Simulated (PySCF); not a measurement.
# C₅H₇NO: runs on many settings

Which settings matter for C₅H₇NO (`O=C[C@@H]1CC=NC1`)?

Computed with PySCF 2.14.0, with density-fitted response routines of our own, on a single molecule in the gas phase. Atoms count from 0, in the outputs and in this text.

### 1 Starting geometry

14 atoms, charge 0, multiplicity 1; geometry from: GFN2-xTB.

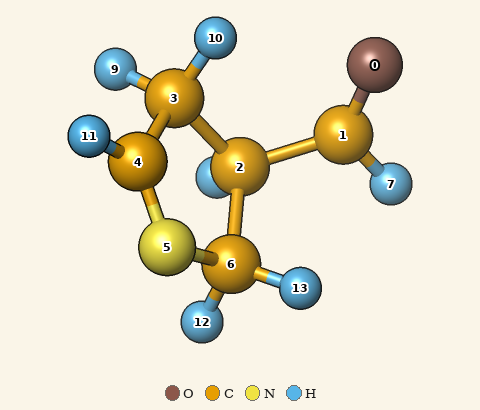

As it starts; oxygen brown, carbon amber, nitrogen yellow, hydrogen blue, atoms numbered.

### 2 Nuclear shieldings: PBE0/pcSseg-1

Job settings and geometry (Å):

```
{"job": {"kind": "nmr", "xc": "PBE0", "basis": "pcSseg-1"}, "charge": 0, "multiplicity": 1}
O     -1.346702    -1.996009     0.636762
C     -1.442349    -1.072939    -0.121672
C     -0.312477    -0.207261    -0.600136
C      1.048922    -0.643360    -0.044620
C      1.467385     0.558305     0.749486
N      0.672303     1.532432     0.753151
C     -0.490109     1.245316    -0.035525
H     -2.427268    -0.762887    -0.524953
H     -0.337240    -0.184033    -1.691046
H      1.777665    -0.882733    -0.819254
H      0.940149    -1.515176     0.605673
H      2.395078     0.599437     1.297040
H     -0.571811     1.991791    -0.828398
H     -1.374225     1.336646     0.601326
```

Method: GIAO PBE0/pcSseg-1 NMR shielding, non-relativistic, gas phase.

Run with:

```sh
$ OMP_NUM_THREADS=1 python probes_run.py task.json out
```

This one command runs all jobs of the session in turn.

The log of the run:

```text
coarse grid: 11920 points
cycle   1  E = -324.1051488613  dE =  1.160e+00  |g| = 7.651e-01  |ddm| = 3.378e+00
cycle   2  E = -323.7352821209  dE =  3.699e-01  |g| = 1.580e+00  |ddm| = 2.187e+00
cycle   3  E = -324.2219878564  dE = -4.867e-01  |g| = 1.203e-01  |ddm| = 1.660e+00
cycle   4  E = -324.2242820814  dE = -2.294e-03  |g| = 7.777e-02  |ddm| = 1.637e-01
cycle   5  E = -324.2254891824  dE = -1.207e-03  |g| = 2.481e-02  |ddm| = 6.906e-02
cycle   6  E = -324.2256099917  dE = -1.208e-04  |g| = 8.166e-03  |ddm| = 2.250e-02
cycle   7  E = -324.2256244127  dE = -1.442e-05  |g| = 1.398e-03  |ddm| = 7.170e-03
cycle   8  E = -324.2256247769  dE = -3.641e-07  |g| = 5.037e-04  |ddm| = 1.929e-03
final grid: 115848 points
cycle   9  E = -324.2771123556  dE = -2.147e-05  |g| = 1.115e-02  |ddm| = 2.553e-02
cycle  10  E = -324.2770528771  dE =  5.948e-05  |g| = 2.094e-02  |ddm| = 2.364e-02
cycle  11  E = -324.2771370462  dE = -8.417e-05  |g| = 2.204e-03  |ddm| = 1.629e-02
cycle  12  E = -324.2771381030  dE = -1.057e-06  |g| = 1.906e-04  |ddm| = 1.947e-03
cycle  13  E = -324.2771381094  dE = -6.426e-09  |g| = 8.890e-05  |ddm| = 2.641e-04
cycle  14  E = -324.2771381109  dE = -1.488e-09  |g| = 3.744e-05  |ddm| = 9.138e-05
cycle  15  E = -324.2771381112  dE = -2.572e-10  |g| = 1.357e-05  |ddm| = 3.517e-05
converged SCF energy = -324.2771381112

GIAO shielding tensors (ppm)
atom      isotropic    diamagn.    paramagn.     s11        s22        s33       span
  0 O     -327.197     399.863    -727.059   -925.130   -438.371    381.911   1307.041
  1 C      -16.201     247.464    -263.665   -114.927    -29.011     95.334    210.261
  2 C      135.236     254.426    -119.190    100.334    139.181    166.192     65.857
  3 C      150.180     250.732    -100.552    122.536    146.088    181.917     59.381
  4 C       16.021     254.305    -238.283    -83.260     30.840    100.484    183.744
  5 N     -108.716     327.892    -436.608   -454.217    -88.507    216.575    670.793
  6 C      121.006     247.603    -126.597     77.923    121.489    163.608     85.685
  7 H       21.749      27.920      -6.171     19.569     20.024     25.654      6.085
  8 H       28.601      32.410      -3.809     24.273     27.813     33.715      9.442
  9 H       29.451      30.717      -1.267     25.137     27.455     35.759     10.622
 10 H       27.999      30.909      -2.910     23.428     27.111     33.458     10.030
 11 H       24.357      29.550      -5.193     22.640     24.321     26.111      3.471
 12 H       27.098      30.135      -3.037     23.135     26.478     31.682      8.547
 13 H       27.585      30.413      -2.827     24.235     27.122     31.399      7.165
```

Wall time 37 s (1 thread of Arm Neoverse N1, shared host); peak memory 0.72 GiB.

The references, computed at this level on geometries of the same kind, shield at (ppm): ¹H TMS 31.72, ¹³C TMS 186.9, ¹⁵N NH3 267.7, ¹⁷O H2O 336.1. Their shielding less the atom's gives the shift. The references are single molecules in the gas phase, so shifts against H2O, NH3, PH3, H3PO4 or CFCl3 are not on the usual liquid scales and can be off by tens of ppm.

| atoms | environment | σ (ppm) | δ (ppm) | δ scaled to CDCl3 |
| --- | --- | --- | --- | --- |
| C1 | aldehyde carbonyl carbon | -16.2 | 203.1 | 196.3 |
| C4 | C=N carbon | 16.0 | 170.9 | 164.9 |
| C6 | sp3 CH2 bonded to N | 121.0 | 65.9 | 62.4 |
| C2 | sp3 CH α to a carbonyl | 135.2 | 51.7 | 48.5 |
| C3 | sp3 CH2 in a ring | 150.2 | 36.7 | 33.9 |
| H7 | hydrogen on an aldehyde carbonyl carbon | 21.75 | 9.97 | 9.50 |
| H11 | hydrogen on a C=N carbon | 24.36 | 7.36 | 7.04 |
| H12 | hydrogen on an sp3 CH2 bonded to N | 27.10 | 4.62 | 4.46 |
| H13 | hydrogen on an sp3 CH2 bonded to N | 27.59 | 4.13 | 4.00 |
| H10 | hydrogen on an sp3 CH2 in a ring | 28.00 | 3.72 | 3.61 |
| H8 | hydrogen on an sp3 CH α to a carbonyl | 28.60 | 3.12 | 3.04 |
| H9 | hydrogen on an sp3 CH2 in a ring | 29.45 | 2.27 | 2.24 |
| O0 | aldehyde oxygen | -327.2 | 663.3 | – |
| N5 | imine nitrogen | -108.7 | 376.4 | – |

The scaled column applies a straight-line fit of computed shieldings to shifts measured in CDCl3 (root-mean-square error 0.16 ppm for H, 1.9 ppm for C).

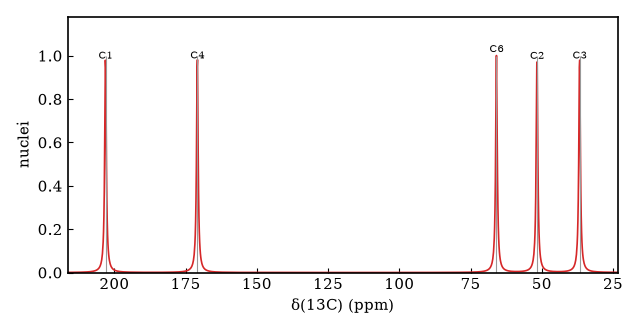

¹³C lines at the computed shifts, without couplings. Lines are broadened to a width of 0.67 ppm (Lorentzian).

The run also stored atomic charges by several schemes (e):

| atoms | Mulliken | IAO | Hirshfeld | ESP fit |
| --- | --- | --- | --- | --- |
| O0 | -0.35 | -0.38 | -0.21 | -0.42 |
| C1 | 0.31 | 0.27 | 0.14 | 0.41 |
| C2 | -0.44 | -0.20 | -0.04 | 0.00 |
| C3 | -0.16 | -0.31 | -0.08 | -0.04 |
| C4 | 0.07 | 0.02 | 0.05 | 0.38 |
| N5 | -0.39 | -0.27 | -0.17 | -0.62 |
| C6 | 0.04 | -0.16 | -0.02 | 0.19 |

Mulliken charges:

O0 -0.35; C1 0.31; C2 -0.44; C3 -0.16; C4 0.07; N5 -0.39; C6 0.04; H7 0.08; H8 0.15; H9 0.14; H10 0.16; H11 0.11; H12 0.13; H13 0.13

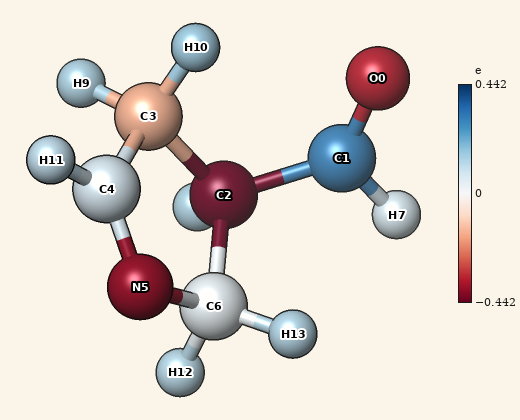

Mulliken charges, as colours on the atoms.

Mayer bond orders: O0–C1 2.03, C1–C2 0.94, C2–C3 1.00, C3–C4 1.00, C4–N5 1.94, N5–C6 1.02, C6–C2 0.94.

Ring of atoms C2, C3, C4, N5, C6: NICS(0) -2.5, NICS(1) -3.9, NICS(1)zz -5.1 ppm (means of both faces). The ring holds saturated atoms, so no π current runs round it: these values come from its σ bonds, any local π bonds and neighbouring rings, and say nothing of aromaticity.

The fields below are evaluated on a grid from the run's orbitals.

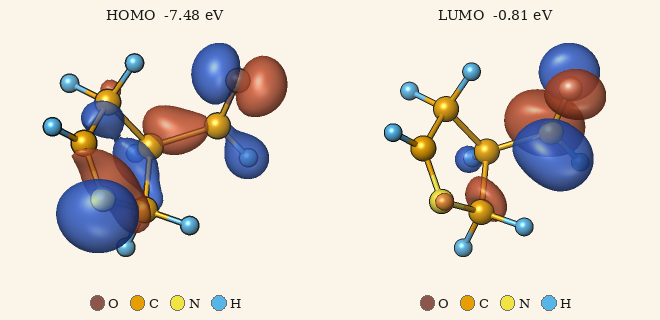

PBE0/pcSseg-1 orbitals near the gap, drawn at the value that encloses 70 % of each; the two colours are the two signs.

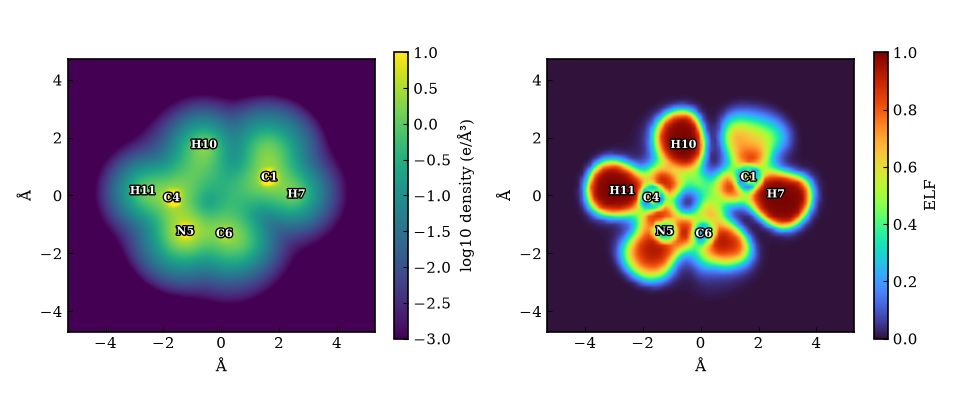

Density (left) and ELF (right) in a plane through or near 7 of the atoms.

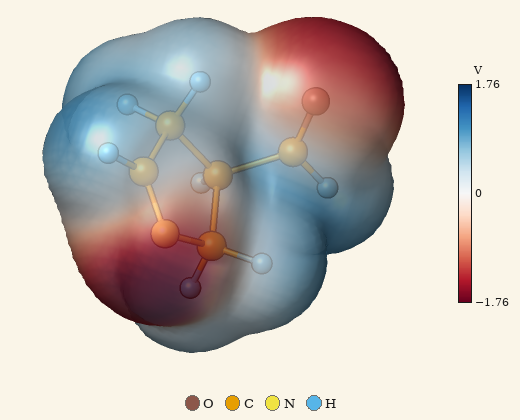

The potential that a unit positive charge feels on the 0.002 e/bohr³ surface, from -1.76 V near N5 to 1.21 V near H7.

### 3 TDDFT and polarisability: PBE0/def2-SVPD

Settings changed since step 2:

```diff
@@ -1,2 +1,2 @@
-{"job": {"kind": "nmr", "xc": "PBE0", "basis": "pcSseg-1"}, "charge": 0, "multiplicity": 1}
+{"job": {"kind": "uv", "xc": "PBE0", "basis": "def2-SVPD", "nstates": 6, "ntriplets": 2}, "charge": 0, "multiplicity": 1}
 O     -1.346702    -1.996009     0.636762
```

With the program's defaults for keys left out, this is: TDDFT PBE0/def2-SVPD, vertical, gas phase, core orbitals frozen in the response.

The log of the run:

```text
coarse grid: 11920 points
cycle   1  E = -323.9310180399  dE =  1.097e+00  |g| = 7.339e-01  |ddm| = 5.717e+00
cycle   2  E = -323.5570220185  dE =  3.740e-01  |g| = 1.558e+00  |ddm| = 3.477e+00
cycle   3  E = -324.0441830850  dE = -4.872e-01  |g| = 1.103e-01  |ddm| = 2.482e+00
cycle   4  E = -324.0459799177  dE = -1.797e-03  |g| = 7.668e-02  |ddm| = 3.515e-01
cycle   5  E = -324.0472017105  dE = -1.222e-03  |g| = 2.388e-02  |ddm| = 1.669e-01
cycle   6  E = -324.0473181233  dE = -1.164e-04  |g| = 7.446e-03  |ddm| = 4.714e-02
cycle   7  E = -324.0473306899  dE = -1.257e-05  |g| = 1.178e-03  |ddm| = 1.557e-02
cycle   8  E = -324.0473309583  dE = -2.685e-07  |g| = 4.364e-04  |ddm| = 2.947e-03
final grid: 115848 points
cycle   9  E = -324.0977758098  dE = -2.598e-05  |g| = 1.033e-02  |ddm| = 1.244e-01
cycle  10  E = -324.0977231428  dE =  5.267e-05  |g| = 1.930e-02  |ddm| = 4.155e-02
cycle  11  E = -324.0977979513  dE = -7.481e-05  |g| = 2.106e-03  |ddm| = 2.467e-02
cycle  12  E = -324.0977989632  dE = -1.012e-06  |g| = 1.900e-04  |ddm| = 3.654e-03
cycle  13  E = -324.0977989706  dE = -7.383e-09  |g| = 7.567e-05  |ddm| = 6.508e-04
cycle  14  E = -324.0977989717  dE = -1.118e-09  |g| = 3.441e-05  |ddm| = 2.119e-04
cycle  15  E = -324.0977989720  dE = -2.242e-10  |g| = 1.342e-05  |ddm| = 8.063e-05
converged SCF energy = -324.0977989720

Static polarisability (au): isotropic 64.586, principal 52.881 68.950 71.928

Singlet excitations
state   eV       nm        f      main configurations
  1   4.4037    281.5   0.00035   H->L 0.54, H-1->L 0.43
  2   5.4517    227.4   0.00373   H->L+1 0.55, H-1->L+1 0.19, H-1->L 0.13
  3   5.8331    212.6   0.03518   H-1->L 0.42, H->L 0.32, H->L+1 0.20
  4   6.3183    196.2   0.00562   H-2->L 0.98
  5   6.6297    187.0   0.00749   H-1->L+1 0.74, H->L+1 0.24
  6   7.0581    175.7   0.01370   H->L+2 0.95

Triplet excitations (Tamm-Dancoff, eV): 3.7719 4.6211
```

Wall time 53 s (1 thread of Arm Neoverse N1, shared host); peak memory 0.82 GiB.

The orbitals next to the gap, with their largest atomic shares:

| orbital | eV | atoms |
| --- | --- | --- |
| HOMO−3 | -10.24 | C6 24 %, C2 18 %, C3 14 % |
| HOMO−2 | -8.44 | N5 34 %, C4 23 %, C6 11 % |
| HOMO−1 | -7.89 | O0 33 %, N5 24 %, C1 10 % |
| HOMO | -7.54 | N5 36 %, O0 26 %, C2 9 % |
| LUMO | -0.96 | C1 39 %, O0 34 %, C2 7 % |
| LUMO+1 | -0.12 | C4 36 %, N5 34 %, C3 7 % |
| LUMO+2 | 0.62 | C1 14 %, H8 14 %, C2 11 % |

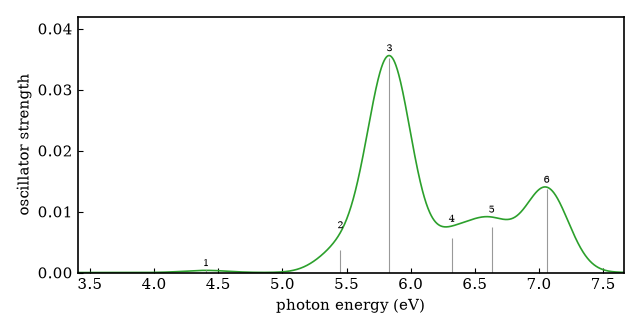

Absorption spectrum from the 6 singlet states computed; above the last one it falls off for lack of states. Lines are broadened to a width of 0.40 eV (Gaussian).

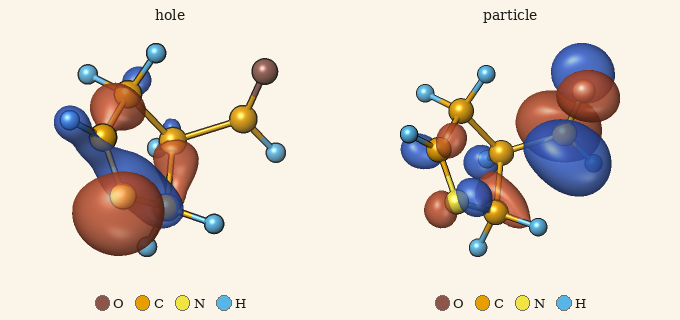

Leading natural transition orbitals of singlet state 3: the electron leaves the hole (left) for the particle orbital (right).

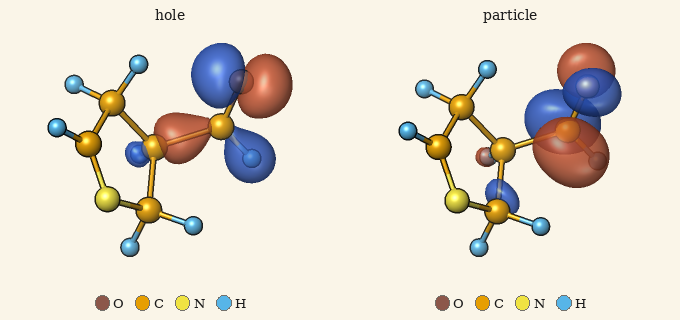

Leading natural transition orbitals of singlet state 1: the electron leaves the hole (left) for the particle orbital (right).

Further results of this job:

| property | computed |
| --- | --- |
| dipole moment (D) | 2.51 |
| polarisability (Å³) | 9.57 |
| HOMO–LUMO gap (eV) | 6.59 |
| −ε(HOMO) (eV) | 7.54 |

### 4 NMR shieldings: B3LYP/pcSseg-1

Settings changed since step 3:

```diff
@@ -1,2 +1,2 @@
-{"job": {"kind": "uv", "xc": "PBE0", "basis": "def2-SVPD", "nstates": 6, "ntriplets": 2}, "charge": 0, "multiplicity": 1}
+{"job": {"kind": "nmr", "xc": "B3LYP", "basis": "pcSseg-1", "pop": false, "gauge": [0, 0, 50], "scf": {"max_cycle": 52}}, "charge": 0, "multiplicity": 1}
 O     -1.346702    -1.996009     0.636762
```

Level: common gauge origin B3LYP/pcSseg-1 NMR shielding, non-relativistic, gas phase.

The log of the run:

```text
final grid: 115848 points
cycle   1  E = -324.5183297449  dE =  1.118e+00  |g| = 8.327e-01  |ddm| = 3.397e+00
cycle   2  E = -324.0046784908  dE =  5.137e-01  |g| = 1.807e+00  |ddm| = 2.638e+00
cycle   3  E = -324.6514089853  dE = -6.467e-01  |g| = 1.594e-01  |ddm| = 2.090e+00
cycle   4  E = -324.6555380322  dE = -4.129e-03  |g| = 9.980e-02  |ddm| = 2.183e-01
cycle   5  E = -324.6575011297  dE = -1.963e-03  |g| = 3.416e-02  |ddm| = 8.946e-02
cycle   6  E = -324.6577318787  dE = -2.307e-04  |g| = 1.115e-02  |ddm| = 3.042e-02
cycle   7  E = -324.6577588515  dE = -2.697e-05  |g| = 1.824e-03  |ddm| = 9.720e-03
cycle   8  E = -324.6577594737  dE = -6.222e-07  |g| = 6.451e-04  |ddm| = 2.237e-03
cycle   9  E = -324.6577595590  dE = -8.534e-08  |g| = 1.263e-04  |ddm| = 5.676e-04
cycle  10  E = -324.6577595622  dE = -3.182e-09  |g| = 4.675e-05  |ddm| = 1.755e-04
cycle  11  E = -324.6577595627  dE = -4.811e-10  |g| = 1.153e-05  |ddm| = 5.609e-05
converged SCF energy = -324.6577595627

GIAO shielding tensors (ppm)
atom      isotropic    diamagn.    paramagn.     s11        s22        s33       span
  0 O      122.983    2083.304   -1960.321  -1130.700    416.336   1083.313   2214.014
  1 C     -299.205    -803.958     504.753   -581.929   -464.372    148.687    730.616
  2 C     -304.208   -1439.921    1135.713   -626.155   -443.585    157.116    783.272
  3 C       84.687     -50.216     134.902   -355.681    128.025    481.715    837.397
  4 C      252.662    1539.452   -1286.790   -302.759    382.400    678.346    981.104
  5 N      257.290    1776.801   -1519.511   -565.612     91.859   1245.623   1811.235
  6 C      -16.555    -180.203     163.648   -434.559    -66.733    451.628    886.187
  7 H     -285.683   -1543.962    1258.279   -727.421   -462.737    333.107   1060.527
  8 H     -700.844   -4597.599    3896.755  -1112.897  -1041.008     51.373   1164.270
  9 H     -389.342   -2710.138    2320.796   -861.341   -560.192    253.508   1114.849
 10 H      322.166    2094.922   -1772.757   -240.513    483.158    723.852    964.366
 11 H      360.137    2152.065   -1791.928   -256.906    555.853    781.462   1038.368
 12 H     -424.682   -2820.331    2395.648   -871.942   -653.804    251.700   1123.642
 13 H      292.198    2044.046   -1751.848   -289.750    422.691    743.653   1033.403
```

It took 18 s on 1 thread of Arm Neoverse N1, shared host; peak memory 0.73 GiB.

A normal end doesn't make this result sound: a common gauge origin replaces GIAOs, so the shieldings depend on where the origin lies. Its shieldings differ from those of step 2 (PBE0/pcSseg-1) by up to 729 ppm (H8).

### 5 TDDFT and polarisability: OPBE/def2-TZVP

Settings changed since step 4:

```diff
@@ -1,2 +1,2 @@
-{"job": {"kind": "nmr", "xc": "B3LYP", "basis": "pcSseg-1", "pop": false, "gauge": [0, 0, 50], "scf": {"max_cycle": 52}}, "charge": 0, "multiplicity": 1}
+{"job": {"kind": "uv", "xc": "OPBE", "basis": "def2-TZVP", "nstates": 12, "ntriplets": 5, "tda": false}, "charge": 0, "multiplicity": 1}
 O     -1.346702    -1.996009     0.636762
```

With the program's defaults for keys left out, this is: TDDFT OPBE/def2-TZVP, vertical, gas phase, core orbitals frozen in the response.

The log of the run:

```text
coarse grid: 11920 points
cycle   1  E = -324.5557649124  dE =  9.318e-01  |g| = 8.240e-01  |ddm| = 3.081e+00
cycle   2  E = -323.6453157839  dE =  9.104e-01  |g| = 2.192e+00  |ddm| = 1.102e+01
cycle   3  E = -324.6782747538  dE = -1.033e+00  |g| = 2.835e-01  |ddm| = 1.027e+01
cycle   4  E = -324.6922028077  dE = -1.393e-02  |g| = 1.720e-01  |ddm| = 4.808e-01
cycle   5  E = -324.6975116624  dE = -5.309e-03  |g| = 8.066e-02  |ddm| = 1.849e-01
cycle   6  E = -324.6988417926  dE = -1.330e-03  |g| = 2.679e-02  |ddm| = 7.004e-02
cycle   7  E = -324.6990066029  dE = -1.648e-04  |g| = 4.318e-03  |ddm| = 2.440e-02
cycle   8  E = -324.6990104084  dE = -3.806e-06  |g| = 1.575e-03  |ddm| = 6.375e-03
final grid: 115848 points
cycle   9  E = -324.6662283035  dE = -1.367e-04  |g| = 2.581e-02  |ddm| = 1.444e-01
cycle  10  E = -324.6653349127  dE =  8.934e-04  |g| = 7.241e-02  |ddm| = 9.014e-02
cycle  11  E = -324.6663476202  dE = -1.013e-03  |g| = 4.406e-03  |ddm| = 7.363e-02
cycle  12  E = -324.6663520357  dE = -4.415e-06  |g| = 1.238e-03  |ddm| = 6.111e-03
cycle  13  E = -324.6663522338  dE = -1.982e-07  |g| = 8.543e-04  |ddm| = 1.351e-03
cycle  14  E = -324.6663523996  dE = -1.658e-07  |g| = 1.211e-04  |ddm| = 7.851e-04
cycle  15  E = -324.6663524031  dE = -3.497e-09  |g| = 4.075e-05  |ddm| = 2.002e-04
cycle  16  E = -324.6663524035  dE = -3.690e-10  |g| = 9.197e-06  |ddm| = 4.656e-05
converged SCF energy = -324.6663524035

Static polarisability (au): isotropic 64.930, principal 51.403 69.760 73.626

Singlet excitations
state   eV       nm        f      main configurations
  1   4.2286    293.2   0.01073   H->L 0.99
  2   4.5870    270.3   0.02116   H-1->L 0.95
  3   4.8591    255.2   0.00351   H->L+1 0.91
  4   5.3016    233.9   0.00205   H-2->L 0.97
  5   5.4926    225.7   0.00674   H-1->L+1 0.92
  6   6.3545    195.1   0.00408   H->L+2 0.99
  7   6.7506    183.7   0.01243   H-1->L+2 0.97
  8   7.0231    176.5   0.01992   H-3->L 0.45, H-2->L+1 0.28, H-4->L 0.14
  9   7.1326    173.8   0.07853   H-2->L+1 0.43, H-3->L 0.24, H-4->L 0.12
 10   7.1619    173.1   0.04539   H->L+3 0.83
 11   7.2890    170.1   0.02398   H-4->L 0.64, H-3->L 0.15
 12   7.4163    167.2   0.01231   H->L+4 0.85

Triplet excitations (Tamm-Dancoff, eV): 3.6910 4.2664 4.5680 4.9364 4.9948
```

Wall time 95 s (1 thread of Arm Neoverse N1, shared host); peak memory 0.74 GiB.

Key values: HOMO -5.87 eV, LUMO -1.85 eV; lowest singlet 4.23 eV.

(Continued in part 2 of 2.)
